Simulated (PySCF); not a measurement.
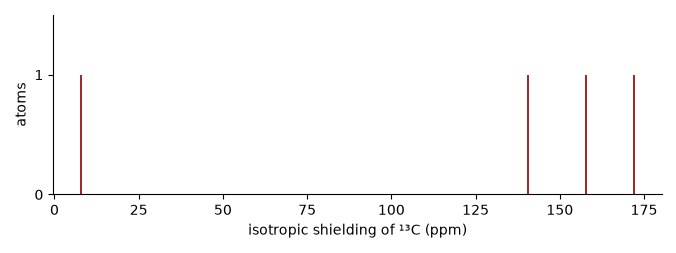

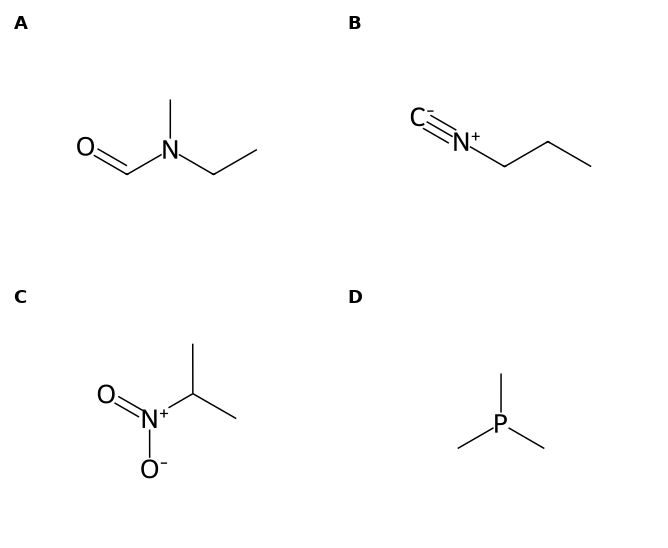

The sticks are computed shieldings of one of the molecules, for one fixed geometry (PBE0-D3(BJ)/def2-TZVP) without averaging over rotations. Low shielding means a high chemical shift. Method: GIAO B97-2/pcSseg-2 NMR shielding, non-relativistic, gas phase (PySCF 2.14.0).

> Which molecule gives this pattern?

B, `[C-]#[N+]CCC`. Its 4 C atoms give lines at 7.8, 140.5, 157.7, 172.1 ppm.

Time and hardware: 4 timed runs behind this (B97-2/pcSseg-2 NMR shielding; inputs of 12 to 15 atoms) took 21 to 48 s of wall time each, on one thread of various Arm Neoverse and Intel Xeon processors. The hosts were shared with other jobs.
